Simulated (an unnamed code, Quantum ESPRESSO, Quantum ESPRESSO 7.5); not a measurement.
# Evanescent states of TiO2, fluorite type, lattice constant set to 4.757 Å

Aim: how fast states decay in the gap of TiO2, fluorite type, lattice constant set to 4.757 Å.

Method: plane-wave DFT, LDA, GBRV ultrasoft pseudopotentials (cross-check by the unnamed code with PAW datasets), in Quantum ESPRESSO 7.5.

The structure was built from a prototype and need not be the compound's stable phase.

**1. Starting point**

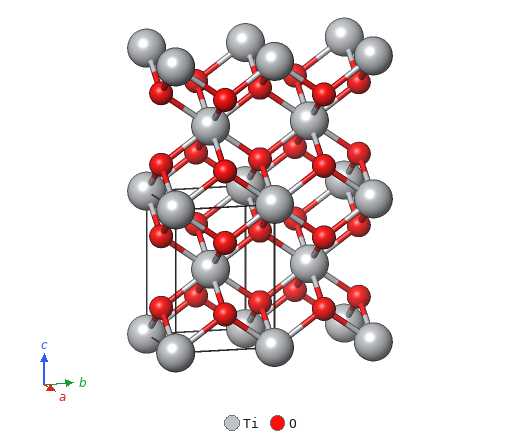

The cell as given, from the side, with the c axis up (titanium light grey, oxygen red). 1×2×2 cells are drawn. Some periodic images of atoms are drawn too.

As a file:

```cif
data_structure
_symmetry_space_group_name_H-M 'P 1'
_symmetry_Int_Tables_number 1
_cell_length_a 3.3637
_cell_length_b 3.3637
_cell_length_c 4.7570
_cell_angle_alpha 90.000
_cell_angle_beta 90.000
_cell_angle_gamma 90.000
_cell_volume 53.82
loop_
_atom_site_label
_atom_site_type_symbol
_atom_site_fract_x
_atom_site_fract_y
_atom_site_fract_z
_atom_site_occupancy
Ti1 Ti 0.00000 0.00000 0.00000 1
O2 O 0.50000 0.00000 0.25000 1
O3 O 0.00000 0.50000 0.25000 1
Ti4 Ti 0.50000 0.50000 0.50000 1
O5 O 0.50000 0.00000 0.75000 1
O6 O 0.00000 0.50000 0.75000 1
```

**2. SCF with pw.x**

pwcond needs a cell whose third axis lies along the current and stands perpendicular to the other two.

scf.in reads:

```
&control
  prefix = 'scf'
  outdir = './out'
  pseudo_dir = './pseudo'
  calculation = 'scf'
  tprnfor = .true.
/
&system
  ibrav = 0
  nat = 6
  ntyp = 2
  ecutwfc = 40
  ecutrho = 200
  occupations = 'fixed'
  nbnd = 28
/
&electrons
  conv_thr = 1e-09
  mixing_beta = 0.6
  electron_maxstep = 120
/
ATOMIC_SPECIES
  Ti  47.8670  ti_lda_v1.4.uspp.F.UPF
  O   15.9990  o_lda_v1.2.uspp.F.UPF
CELL_PARAMETERS angstrom
  3.36370695810441 0.00000000000000 0.00000000000000
  0.00000000000000 3.36370695810441 0.00000000000000
  0.00000000000000 0.00000000000000 4.75700000000000
ATOMIC_POSITIONS crystal
  Ti  0.000000000000 0.000000000000 0.000000000000
  O   0.500000000000 0.000000000000 0.250000000000
  O   0.000000000000 0.500000000000 0.250000000000
  Ti  0.500000000000 0.500000000000 0.500000000000
  O   0.500000000000 0.000000000000 0.750000000000
  O   0.000000000000 0.500000000000 0.750000000000
K_POINTS automatic
  8 8 6 0 0 0
```

On the command line:

```sh
$ OMP_NUM_THREADS=1 mpirun -n 2 pw.x -nk 2 -in scf.in > scf.out
```

The log of the run:

```text
Program PWSCF v.7.5 starts
[citation notice left out]

     Parallel version (MPI & OpenMP), running on       2 processor cores
     Number of MPI processes:                 2
     Threads/MPI process:                     1

     MPI processes distributed on     1 nodes
[...]
Current dimensions of program PWSCF are:
     Max number of different atomic species (ntypx) = 10
     Max number of k-points (npk) =  40000
     Max angular momentum in pseudopotentials (lmaxx) =  4
     Found identity + ( -0.5000 -0.5000 -0.5000) symmetry
     This is a supercell, fractional translations are disabled
     Message from routine setup:
     using ibrav=0 with symmetry is DISCOURAGED, use correct ibrav instead

     K-points division:     npool     =       2
     Subspace diagonalization in iterative solution of the eigenvalue problem:
     a serial algorithm will be used

     G-vector sticks info
     --------------------
     sticks:   dense  smooth     PW     G-vecs:    dense   smooth      PW
     Sum         641     509    161                17337    12401    2173

     Using Slab Decomposition

     bravais-lattice index     =            0
     lattice parameter (alat)  =       6.3565  a.u.
     unit-cell volume          =     363.2169 (a.u.)^3
     number of atoms/cell      =            6
     number of atomic types    =            2
     number of electrons       =        48.00
     number of Kohn-Sham states=           28
     kinetic-energy cutoff     =      40.0000  Ry
     charge density cutoff     =     200.0000  Ry
     scf convergence threshold =      1.0E-09
     mixing beta               =       0.6000
     number of iterations used =            8  plain     mixing
     Exchange-correlation= SLA  PZ   NOGX NOGC
                           (   1   1   0   0   0   0   0)

     celldm(1)=   6.356485  celldm(2)=   0.000000  celldm(3)=   0.000000
     celldm(4)=   0.000000  celldm(5)=   0.000000  celldm(6)=   0.000000

     crystal axes: (cart. coord. in units of alat)
               a(1) = (   1.000000   0.000000   0.000000 )
               a(2) = (   0.000000   1.000000   0.000000 )
               a(3) = (   0.000000   0.000000   1.414214 )

     reciprocal axes: (cart. coord. in units 2 pi/alat)
               b(1) = (  1.000000  0.000000  0.000000 )
               b(2) = (  0.000000  1.000000  0.000000 )
               b(3) = (  0.000000  0.000000  0.707107 )

     PseudoPot. # 1 for Ti read from file:
     ./pseudo/ti_lda_v1.4.uspp.F.UPF
     Pseudo is Ultrasoft + core correction, Zval = 12.0
     Generated by new atomic code, or converted to UPF format
     Using radial grid of  851 points,  6 beta functions with:
                l(1) =   0
                l(2) =   0
                l(3) =   1
                l(4) =   1
                l(5) =   2
                l(6) =   2
     Q(r) pseudized with  6 coefficients,  rinner =    1.000   1.000   1.000
                                                       1.000   1.000

     PseudoPot. # 2 for O  read from file:
     ./pseudo/o_lda_v1.2.uspp.F.UPF
     Pseudo is Ultrasoft + core correction, Zval =  6.0
     Generated by new atomic code, or converted to UPF format
     Using radial grid of  737 points,  5 beta functions with:
                l(1) =   0
                l(2) =   0
                l(3) =   1
                l(4) =   1
                l(5) =   2
     Q(r) pseudized with  8 coefficients,  rinner =    0.900   0.900   0.900
                                                       0.900   0.900

     atomic species   valence    mass     pseudopotential
     Ti               12.00    47.86700     Ti( 1.00)
     O                 6.00    15.99900     O ( 1.00)

     16 Sym. Ops., with inversion, found

   Cartesian axes

     site n.     atom                  positions (alat units)
         1        Ti     tau(   1) = (   0.0000000   0.0000000   0.0000000  )
         2        O      tau(   2) = (   0.5000000   0.0000000   0.3535534  )
         3        O      tau(   3) = (   0.0000000   0.5000000   0.3535534  )
         4        Ti     tau(   4) = (   0.5000000   0.5000000   0.7071068  )
         5        O      tau(   5) = (   0.5000000   0.0000000   1.0606602  )
         6        O      tau(   6) = (   0.0000000   0.5000000   1.0606602  )

     number of k points=    60
                       cart. coord. in units 2pi/alat
        k(    1) = (   0.0000000   0.0000000   0.0000000), wk =   0.0052083
        k(    2) = (   0.0000000   0.0000000   0.1178511), wk =   0.0104167
        k(    3) = (   0.0000000   0.0000000   0.2357023), wk =   0.0104167
        k(    4) = (   0.0000000   0.0000000  -0.3535534), wk =   0.0052083
        k(    5) = (   0.0000000   0.1250000   0.0000000), wk =   0.0208333
        k(    6) = (   0.0000000   0.1250000   0.1178511), wk =   0.0416667
        k(    7) = (   0.0000000   0.1250000   0.2357023), wk =   0.0416667
        k(    8) = (   0.0000000   0.1250000  -0.3535534), wk =   0.0208333
        k(    9) = (   0.0000000   0.2500000   0.0000000), wk =   0.0208333
        k(   10) = (   0.0000000   0.2500000   0.1178511), wk =   0.0416667
[...]
k(   60) = (  -0.5000000  -0.5000000  -0.3535534), wk =   0.0052083

     Dense  grid:    17337 G-vectors     FFT dimensions: (  30,  30,  45)

     Smooth grid:    12401 G-vectors     FFT dimensions: (  25,  25,  40)

     Estimated max dynamical RAM per process >      61.46 MB

     Estimated total dynamical RAM >     118.70 MB

     Check: negative core charge=   -0.000008

     Initial potential from superposition of free atoms

     starting charge      45.9999, renormalised to      48.0000

     negative rho (up, down):  3.153E-03 0.000E+00
     Starting wfcs are   36 randomized atomic wfcs

     total cpu time spent up to now is        1.5 secs

     per-process dynamical memory:    40.7 Mb

     Self-consistent Calculation

     iteration #  1     ecut=    40.00 Ry     beta= 0.60
     Davidson diagonalization with overlap
     ethr =  1.00E-02,  avg # of iterations =  2.1

     negative rho (up, down):  4.142E-03 0.000E+00

     total cpu time spent up to now is        2.8 secs

     total energy              =    -367.61817178 Ry
     estimated scf accuracy    <       1.37096560 Ry

     iteration #  2     ecut=    40.00 Ry     beta= 0.60
[...]
negative rho (up, down):  2.387E-03 0.000E+00

[...]
total energy              =    -365.40703537 Ry
     estimated scf accuracy    <      20.84310702 Ry

     iteration #  3     ecut=    40.00 Ry     beta= 0.60
[...]
negative rho (up, down):  2.805E-03 0.000E+00

[...]
total energy              =    -368.32119473 Ry
     estimated scf accuracy    <       0.00284370 Ry

     iteration #  7     ecut=    40.00 Ry     beta= 0.60
[...]
negative rho (up, down):  2.913E-03 0.000E+00

[...]
total energy              =    -368.31989552 Ry
     estimated scf accuracy    <       0.00295075 Ry

     iteration #  8     ecut=    40.00 Ry     beta= 0.60
[...]
negative rho (up, down):  2.876E-03 0.000E+00

[...]
total energy              =    -368.32631037 Ry
     estimated scf accuracy    <       0.00361217 Ry

     iteration #  9     ecut=    40.00 Ry     beta= 0.60
[...]
negative rho (up, down):  2.873E-03 0.000E+00

[...]
total energy              =    -368.32654752 Ry
     estimated scf accuracy    <       0.00164313 Ry

     iteration # 10     ecut=    40.00 Ry     beta= 0.60
[...]
negative rho (up, down):  2.871E-03 0.000E+00

[...]
total energy              =    -368.32659132 Ry
     estimated scf accuracy    <       0.00235345 Ry

     iteration # 11     ecut=    40.00 Ry     beta= 0.60
[...]
negative rho (up, down):  2.876E-03 0.000E+00

[...]
total energy              =    -368.32704350 Ry
     estimated scf accuracy    <       0.00005809 Ry

     iteration # 12     ecut=    40.00 Ry     beta= 0.60
[...]
negative rho (up, down):  2.877E-03 0.000E+00

[...]
total energy              =    -368.33046829 Ry
     estimated scf accuracy    <       0.00002520 Ry

     iteration # 13     ecut=    40.00 Ry     beta= 0.60
[...]
negative rho (up, down):  2.876E-03 0.000E+00

[...]
total energy              =    -368.33046948 Ry
     estimated scf accuracy    <       0.00001959 Ry

     iteration # 14     ecut=    40.00 Ry     beta= 0.60
[...]
negative rho (up, down):  2.879E-03 0.000E+00

[...]
total energy              =    -368.33203800 Ry
     estimated scf accuracy    <       0.00009964 Ry

[...]
iteration # 24     ecut=    40.00 Ry     beta= 0.60
[...]
negative rho (up, down):  2.899E-03 0.000E+00

[...]
total energy              =    -368.33357942 Ry
     estimated scf accuracy    <       0.00000087 Ry

     iteration # 25     ecut=    40.00 Ry     beta= 0.60
[...]
negative rho (up, down):  2.899E-03 0.000E+00

[...]
total energy              =    -368.33357951 Ry
     estimated scf accuracy    <       0.00000058 Ry

     iteration # 26     ecut=    40.00 Ry     beta= 0.60
[...]
negative rho (up, down):  2.899E-03 0.000E+00

[...]
total energy              =    -368.33357952 Ry
     estimated scf accuracy    <       0.00000022 Ry

     iteration # 27     ecut=    40.00 Ry     beta= 0.60
[...]
negative rho (up, down):  2.899E-03 0.000E+00

[...]
total energy              =    -368.33357952 Ry
     estimated scf accuracy    <       0.00000008 Ry

     iteration # 28     ecut=    40.00 Ry     beta= 0.60
[...]
negative rho (up, down):  2.899E-03 0.000E+00

[...]
total energy              =    -368.33357952 Ry
     estimated scf accuracy    <       0.00000003 Ry

     iteration # 29     ecut=    40.00 Ry     beta= 0.60
[...]
negative rho (up, down):  2.899E-03 0.000E+00

[...]
total energy              =    -368.33357952 Ry
     estimated scf accuracy    <       0.00000002 Ry

     iteration # 30     ecut=    40.00 Ry     beta= 0.60
[...]
negative rho (up, down):  2.899E-03 0.000E+00

[...]
total energy              =    -368.33357952 Ry
     estimated scf accuracy    <          4.5E-09 Ry

     iteration # 31     ecut=    40.00 Ry     beta= 0.60
[...]
negative rho (up, down):  2.899E-03 0.000E+00

[...]
End of self-consistent calculation

          k = 0.0000 0.0000 0.0000 (  1523 PWs)   bands (ev):

   -44.7602 -44.7216 -21.4853 -21.2625 -21.2625 -21.1717 -21.1717 -21.1717
    -7.3342  -5.1431  -4.8993  -3.1872   4.7996   6.0464   6.0464   6.0464
     7.5231   7.5231  10.1244  10.1244  11.3959  11.3959  11.3959  12.2987
    13.3431  13.3431  14.0915  14.1063

          k = 0.0000 0.0000 0.1179 (  1542 PWs)   bands (ev):

   -44.7576 -44.7242 -21.4656 -21.2564 -21.2564 -21.1941 -21.1778 -21.1778
    -7.2115  -5.3264  -4.8093  -3.3384   5.1524   6.1032   6.1032   6.3919
     7.3367   7.3367  10.3456  10.3456  10.6066  11.4004  11.4004  11.6009
    13.3906  13.6986  14.0512  14.1438

          k = 0.0000 0.0000 0.2357 (  1562 PWs)   bands (ev):

   -44.7505 -44.7313 -21.4109 -21.2543 -21.2398 -21.2398 -21.1945 -21.1945
    -6.8642  -5.7892  -4.5503  -3.7141   6.1202   6.2762   6.2762   6.9478
     6.9478   7.3356   9.0972  10.1914  10.7978  10.7978  11.3651  11.3651
    13.5229  13.9037  14.1047  14.2483

          k = 0.0000 0.0000-0.3536 (  1538 PWs)   bands (ev):

   -44.7409 -44.7409 -21.3340 -21.3339 -21.2172 -21.2172 -21.2172 -21.2172
    -6.3543  -6.3543  -4.1600  -4.1600   6.5654   6.5654   6.5654   6.5654
     7.5077   7.5077   8.6762   8.6762  11.1807  11.1807  11.1807  11.1807
    13.7095  13.7095  14.2758  14.2758

          k = 0.0000 0.1250 0.0000 (  1539 PWs)   bands (ev):

   -44.7573 -44.7217 -21.4688 -21.2840 -21.2578 -21.2010 -21.1789 -21.1739
    -7.1973  -5.1261  -4.9254  -3.3563   4.9581   6.1050   6.1692   6.3740
     7.4099   7.5767   9.9213  10.1760  10.9224  10.9483  11.4027  12.2104
    13.4850  13.6928  14.1467  14.1668

          k = 0.0000 0.1250 0.1179 (  1556 PWs)   bands (ev):

   -44.7549 -44.7240 -21.4538 -21.2751 -21.2522 -21.2281 -21.1795 -21.1779
    -7.0814  -5.3005  -4.8393  -3.4918   5.2941   6.2175   6.2409   6.6081
     7.2903   7.3843  10.1530  10.3235  10.6629  10.9642  10.9717  11.5586
    13.6908  13.8045  14.0703  14.2184

[...]
highest occupied, lowest unoccupied level (ev):    12.2987   13.3431

!    total energy              =    -368.33357952 Ry
     estimated scf accuracy    <          3.8E-10 Ry

     The total energy is the sum of the following terms:
     one-electron contribution =     -84.92411028 Ry
     hartree contribution      =      70.39879317 Ry
     xc contribution           =     -64.63554654 Ry
     ewald contribution        =    -289.17271587 Ry

     convergence has been achieved in  31 iterations

     negative rho (up, down):  2.899E-03 0.000E+00

     Forces acting on atoms (cartesian axes, Ry/au):

     atom    1 type  1   force =     0.00000000    0.00000000    0.00000000
     atom    2 type  2   force =     0.00000000    0.00000000   -0.00000452
     atom    3 type  2   force =     0.00000000    0.00000000   -0.00000452
     atom    4 type  1   force =     0.00000000    0.00000000    0.00000000
     atom    5 type  2   force =     0.00000000    0.00000000    0.00000452
     atom    6 type  2   force =     0.00000000    0.00000000    0.00000452

     Total force =     0.000009     Total SCF correction =     0.000010
     SCF correction compared to forces is large: reduce conv_thr to get better values

[...]
=------------------------------------------------------------------------------=
   JOB DONE.
=------------------------------------------------------------------------------=
```

Run time: 42 s. Hardware: 2 MPI ranks of Intel Xeon Platinum 8488C (Sapphire Rapids), shared host; peak memory 0.22 GiB; 84 s of CPU time.

Numbers from this step:

- free energy: -5011.4336 eV
- valence top, on the run's zero: 12.30 eV
- conduction bottom, on the run's zero: 13.34 eV
- gap by band count: 1.044 eV

The program's own clock; routines nest. Time by routine:

```csv
routine,wall time (s),calls
PWSCF,41.32,1
electrons,39.58,1
c_bands,32.97,31
cegterg,28.84,930
h_psi,18.75,3345
vloc_psi,13.61,3345
fftw,13.49,151072
sum_band,5.68,31
calbec,3.76,4395
h_psi:calbec,2.71,3345
add_vuspsi,2.21,3345
s_psi,2.16,3345
cdiaghg,2.11,3315
init_run,1.37,1
```

The run needed 31 iterations to bring the estimated error under 1e-09 Ry.

(Continued in part 2 of 4.)

[Logs are printed without paths, hosts, clocks, repeated set-up lines and the standing remarks that a program may print on its own settings, such as how far it seeks lower states.]

[Hosts, paths, dates, database ids (printed as entryN), source tags and the programs' standing remarks are cut or masked in the printed files.]

[Maps of the electrostatic potential energy from the unnamed code leave out the sawtooth potential of an applied field or a dipole correction, so their vacuum need not be flat; planar profiles and work functions include it.]
